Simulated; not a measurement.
A series of calculations on C$_{3}$H$_{7}$NOSi

### Relaxation

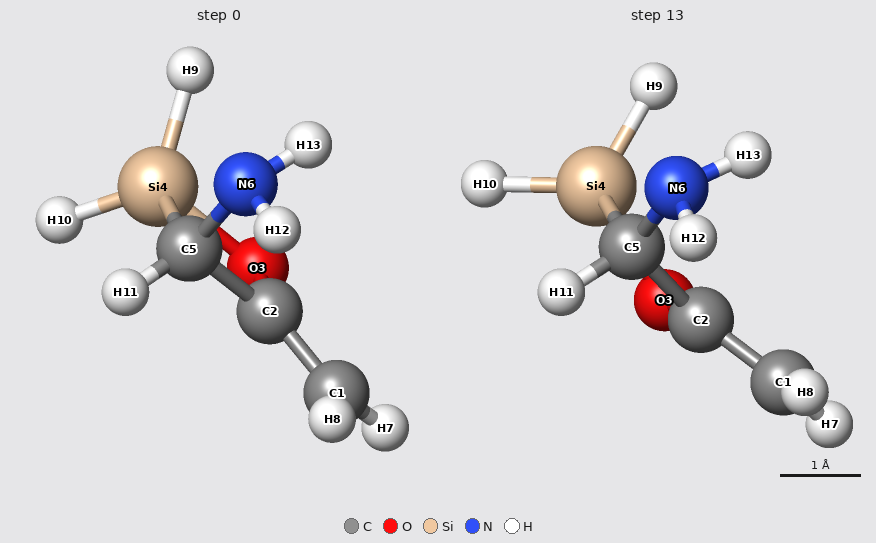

The structure of C3H7NOSi before (left) and after (right) a relaxation, at one scale.

A ball-and-stick model, seen from a free direction.

The run was meant to prepare an end point of a later path (inversion) calculation, from a guessed geometry; whether the relaxed structure still is that end point isn't judged here.

The calculation used RKS revPBE-D4/def2-SVP. (no spin polarisation; force threshold 0.015 eV/Å; at most 40 steps)

Describe what moved and what it gained.

Answer. The atom that moves furthest after the best rigid fit is O3 (0.59 Å). Largest moves by element: O 0.59 Å, H 0.55 Å, C 0.17 Å, N 0.14 Å, Si 0.02 Å. Near-neighbour distances that change, for instance: C2–O3 1.270 → 1.400 Å, O3–Si4 1.650 → 1.744 Å, Si4–H10 1.433 → 1.502 Å, C1–H7 1.034 → 1.099 Å. Among the angles between lasting bonds that change: C2–C5–N6 110.6° → 121.6°, H9–Si4–H10 118.8° → 110.2°, C2–O3–Si4 101.5° → 92.9°. Among other motions, torsion angles change about C2–C5 by about 25°, C2–O3 by about 20°, Si4–C5 by about 20°. The energy falls by 97.4 kJ/mol in 12 accepted moves (13 points after the start). The largest force component goes from 7.1 to 0.012 eV/Å. The line search rejected the trial step at point 3 of the run, counted from 0.

### Relaxation

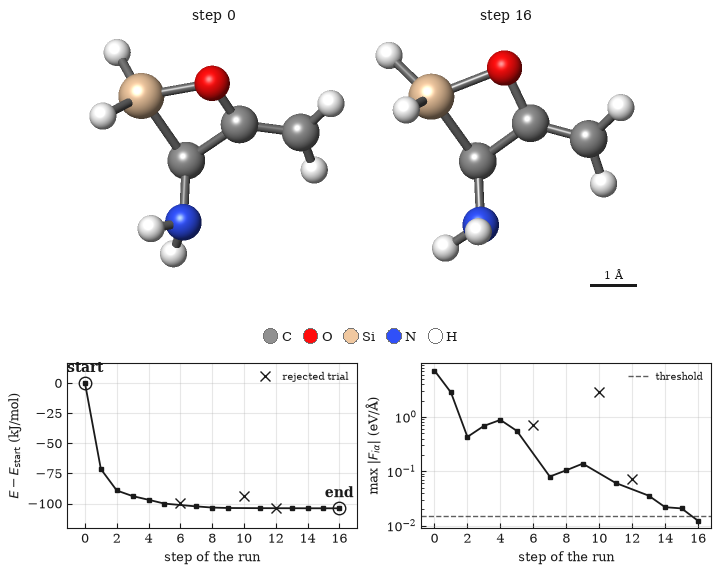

First and last geometry of a relaxation of C$_{3}$H$_{7}$NOSi, with the history of the run. A ball-and-stick model, seen at a tilt.

The run was meant to prepare an end point of a later path (inversion) calculation, from a guessed geometry; whether the relaxed structure still is that end point isn't judged here.

All numbers below come from RKS revPBE-D4/def2-SVP.

Input file:
```yaml
crystal:
  periodic: [false, false, false]
  atoms:
    - { symbol: C, position_ang: [0.097, -2.0263, -0.3286] }
    - { symbol: C, position_ang: [0.4056, -0.6987, -0.1943] }
    - { symbol: O, position_ang: [1.5387, -0.1962, 0.0827] }
    - { symbol: Si, position_ang: [1.2322, 1.4172, -0.0783] }
    - { symbol: C, position_ang: [-0.4805, 0.5672, -0.3451] }
    - { symbol: "N", position_ang: [-1.4982, 0.6262, 0.7366] }
    - { symbol: H, position_ang: [0.8122, -2.7641, -0.2102] }
    - { symbol: H, position_ang: [-0.9333, -2.229, -0.5959] }
    - { symbol: H, position_ang: [1.3498, 2.1635, 1.2462] }
    - { symbol: H, position_ang: [1.7987, 2.0055, -1.2557] }
    - { symbol: H, position_ang: [-0.9167, 0.7467, -1.3007] }
    - { symbol: H, position_ang: [-2.39316, 0.94076, 0.39451] }
    - { symbol: H, position_ang: [-1.31243, 1.27448, 1.46041] }
basis:
  gaussian: { orbitals: def2-SVP }
hamiltonian:
  xc: revpbe
  dispersion: d4
relax:
  f_tol: 0.015
  max_steps: 40
output:
  orbitals: {}
```

Run as
```bash
dft run input.yaml --threads 2 --pin off --max-ram 3072MiB --backend cpu --events-out ev --progress --plain --runs-dir out
```

> What do the curves and the structures tell?

It converged. H13 moves most after the best rigid fit: 0.78 Å. By element the largest moves are H 0.78 Å, O 0.53 Å, N 0.35 Å, C 0.24 Å, Si 0.06 Å. Among the contacts that change: C2–O3 1.270 → 1.400 Å, O3–Si4 1.650 → 1.742 Å, Si4–H10 1.433 → 1.505 Å, C1–H7 1.034 → 1.099 Å. Among the angles between lasting bonds that change: Si4–C5–N6 119.3° → 130.2°, C5–Si4–H10 114.7° → 124.2°, H9–Si4–H10 118.8° → 109.8°. Among other motions, torsion angles change about C5–N6 by about 45°, C2–C5 by about 25°, C2–O3 by about 20°. After 13 accepted moves (16 points after the start) the energy has fallen by 103.9 kJ/mol. The largest force component goes from 7.1 to 0.012 eV/Å. The line search rejected the trial steps at points 6, 10, 12 of the run, counted from 0. The run took 41 s on 2 threads of Arm Neoverse V2 (shared host), peak memory 0.16 GiB.

```json
{"step": "0", "E − E(0), kJ/mol": "0.00", "largest force component, eV/Å": "7.1105", "note": ""}
{"step": "1", "E − E(0), kJ/mol": "-71.35", "largest force component, eV/Å": "2.8157", "note": ""}
{"step": "2", "E − E(0), kJ/mol": "-89.13", "largest force component, eV/Å": "0.4281", "note": ""}
{"step": "3", "E − E(0), kJ/mol": "-93.79", "largest force component, eV/Å": "0.6820", "note": ""}
{"step": "4", "E − E(0), kJ/mol": "-96.84", "largest force component, eV/Å": "0.8803", "note": ""}
{"step": "5", "E − E(0), kJ/mol": "-100.01", "largest force component, eV/Å": "0.5523", "note": ""}
{"step": "6", "E − E(0), kJ/mol": "-99.76", "largest force component, eV/Å": "0.7111", "note": "rejected"}
{"step": "7", "E − E(0), kJ/mol": "-102.32", "largest force component, eV/Å": "0.0798", "note": ""}
{"step": "8", "E − E(0), kJ/mol": "-103.29", "largest force component, eV/Å": "0.1042", "note": ""}
{"step": "9", "E − E(0), kJ/mol": "-103.66", "largest force component, eV/Å": "0.1379", "note": ""}
{"step": "10", "E − E(0), kJ/mol": "-93.58", "largest force component, eV/Å": "2.8715", "note": "rejected"}
{"step": "11", "E − E(0), kJ/mol": "-103.79", "largest force component, eV/Å": "0.0608", "note": ""}
{"step": "12", "E − E(0), kJ/mol": "-103.77", "largest force component, eV/Å": "0.0728", "note": "rejected"}
{"step": "13", "E − E(0), kJ/mol": "-103.85", "largest force component, eV/Å": "0.0356", "note": ""}
{"step": "14", "E − E(0), kJ/mol": "-103.88", "largest force component, eV/Å": "0.0218", "note": ""}
{"step": "15", "E − E(0), kJ/mol": "-103.90", "largest force component, eV/Å": "0.0207", "note": ""}
{"step": "16", "E − E(0), kJ/mol": "-103.90", "largest force component, eV/Å": "0.0122", "note": ""}
```

### Path

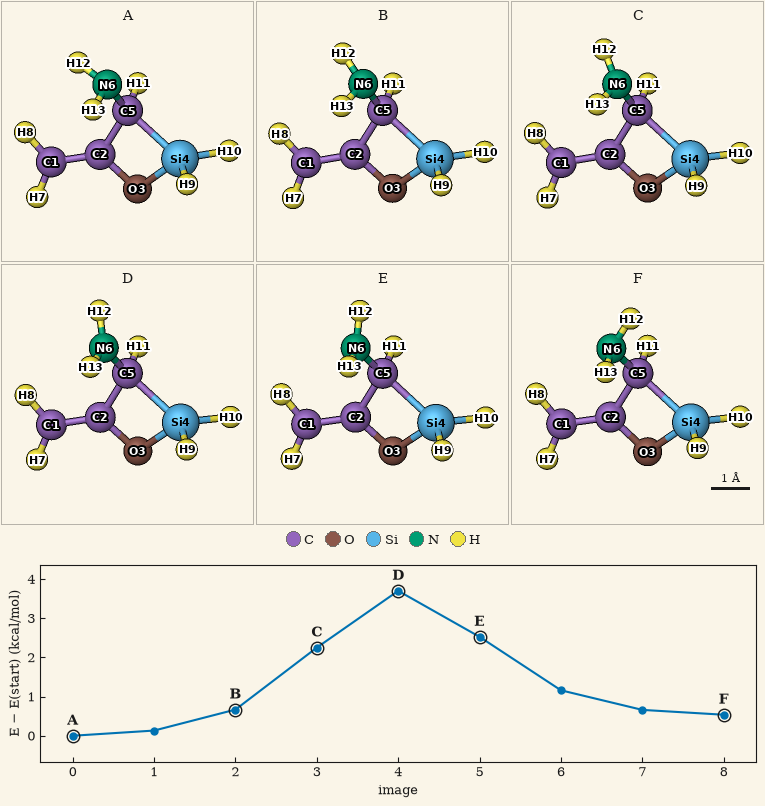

NEB run on C₃H₇NOSi. Images are numbered from 0 (start) to 8 (end). Frames A to F are images 0, 2, 3, 4, 5, 8. A ball-and-stick model, seen at a tilt.

Level of theory: RKS revPBE-D4/def2-SVP.

Input file:
```yaml
crystal:
  periodic: [false, false, false]
  atoms:
    - { symbol: C, position_ang: [0.094843, -2.012036, -0.15486] }
    - { symbol: C, position_ang: [0.407634, -0.714905, -0.329948] }
    - { symbol: O, position_ang: [1.703501, -0.206946, -0.476609] }
    - { symbol: Si, position_ang: [1.210103, 1.414943, -0.065893] }
    - { symbol: C, position_ang: [-0.489765, 0.543783, -0.291119] }
    - { symbol: "N", position_ang: [-1.596086, 0.658124, 0.633676] }
    - { symbol: H, position_ang: [0.870902, -2.789686, -0.122032] }
    - { symbol: H, position_ang: [-0.960571, -2.301849, -0.051575] }
    - { symbol: H, position_ang: [1.594046, 1.795867, 1.337027] }
    - { symbol: H, position_ang: [1.718417, 2.440622, -1.038416] }
    - { symbol: H, position_ang: [-0.846205, 0.766858, -1.322752] }
    - { symbol: H, position_ang: [-2.374204, 0.054377, 0.336636] }
    - { symbol: H, position_ang: [-1.312014, 0.316048, 1.560767] }
basis:
  gaussian: { orbitals: def2-SVP }
hamiltonian:
  xc: revpbe
  dispersion: d4
neb:
  order_check: false
  images: 7
  f_tol: 0.03
  max_iterations: 60
  initial_path: idpp
  final_atoms:
    - { symbol: C, position_ang: [0.18950217, -2.07892315, -0.17290464] }
    - { symbol: C, position_ang: [0.44235487, -0.76916005, -0.34189131] }
    - { symbol: O, position_ang: [1.71045356, -0.19220475, -0.4761387] }
    - { symbol: Si, position_ang: [1.13958992, 1.40148123, -0.06514152] }
    - { symbol: C, position_ang: [-0.52845416, 0.4230181, -0.31541218] }
    - { symbol: "N", position_ang: [-1.6636809, 0.27124181, 0.56690441] }
    - { symbol: H, position_ang: [1.0045591, -2.81545501, -0.13968461] }
    - { symbol: H, position_ang: [-0.85405605, -2.40633826, -0.07480563] }
    - { symbol: H, position_ang: [1.47624942, 1.78635199, 1.35209367] }
    - { symbol: H, position_ang: [1.65581752, 2.44997559, -1.01358134] }
    - { symbol: H, position_ang: [-0.89343582, 0.61772215, -1.34936801] }
    - { symbol: H, position_ang: [-2.29937582, 1.07426756, 0.49906305] }
    - { symbol: H, position_ang: [-1.35892281, 0.20322278, 1.54576881] }
```

Launched with:
```bash
dft run input.yaml --threads 2 --pin off --max-ram 3072MiB --backend cpu --events-out ev --progress --plain --runs-dir out
```

What happens along the path, and what is the barrier?

Forward barrier 3.70 kcal/mol, backward barrier 3.16 kcal/mol, with image 4 at the top; the reaction energy is +0.54 kcal/mol. The motion is an umbrella inversion at N6. No bond forms or breaks between the ends. Bond angles that change up to the highest image, for instance: H12–N6–H13 105.9° → 118.1°, C5–N6–H12 110.3° → 121.6°. The band converged in 7 iterations. The largest component of the band force went from 0.73 to 0.029 eV/Å. The climbing image converged on the top of the path. Its vibrational analysis gives one imaginary mode (575i cm⁻¹), as a transition state must have.

Cost: 2.1 min on 2 threads of Arm Neoverse V2, on a shared host, peak memory 0.17 GiB.
